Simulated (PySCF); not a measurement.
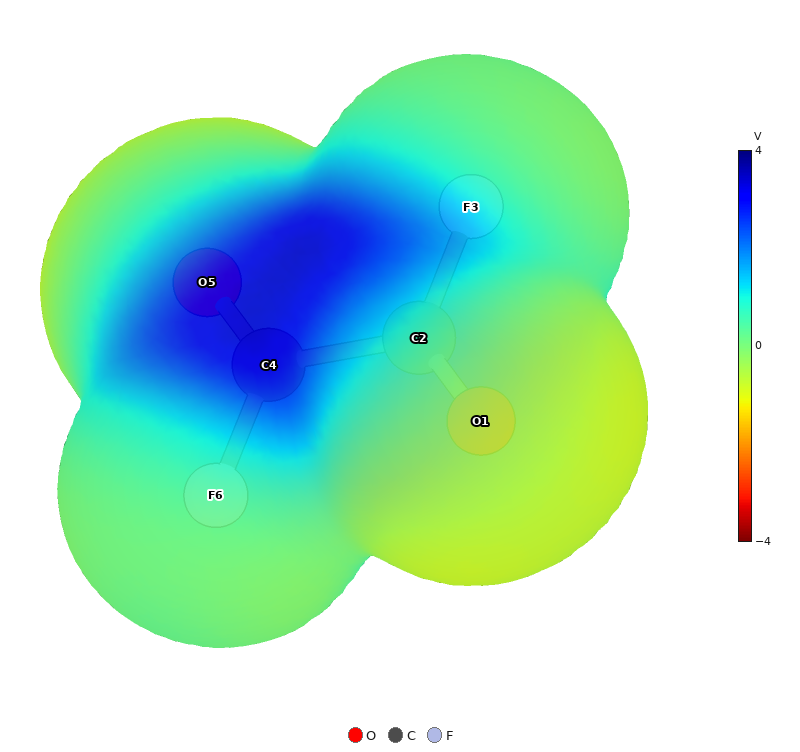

Figure 1: C2F2O2. The molecular electrostatic potential painted on the density surface at 0.004 e/bohr³, seen at a tilt; the colour scale runs from red (negative) to blue (positive).

Geometry: PBE0-D3(BJ)/def2-SVP.

Method: PBE0/pcSseg-1, SCF density, gas phase, non-relativistic (PySCF).

```xyz
6

O    -1.3602   -0.8647   -0.6597
C    -0.7556   -0.0257   -0.0960
F    -1.3064    1.0222    0.4796
C     0.7632    0.0162    0.0816
O     1.3683    0.8468    0.6574
F     1.3145   -1.0242   -0.5069
```

Which sites attract a positive test charge, and which a negative one?

A positive charge is drawn to the negative regions and a negative charge to the positive ones. The most negative region (about −0.9 V) lies over O1 and O5, the most positive (about +3.3 V) over the π face of C2 and C4.

What dipole moment does the calculation give?

Its dipole moment is zero.

Timing: the PBE0/pcSseg-1 NMR shielding run behind this (6 atoms in its input) took 6.5 s (wall time) on one thread of Arm Neoverse V1, with a peak memory of 0.46 GiB. The host was shared with other jobs, which can slow a run.
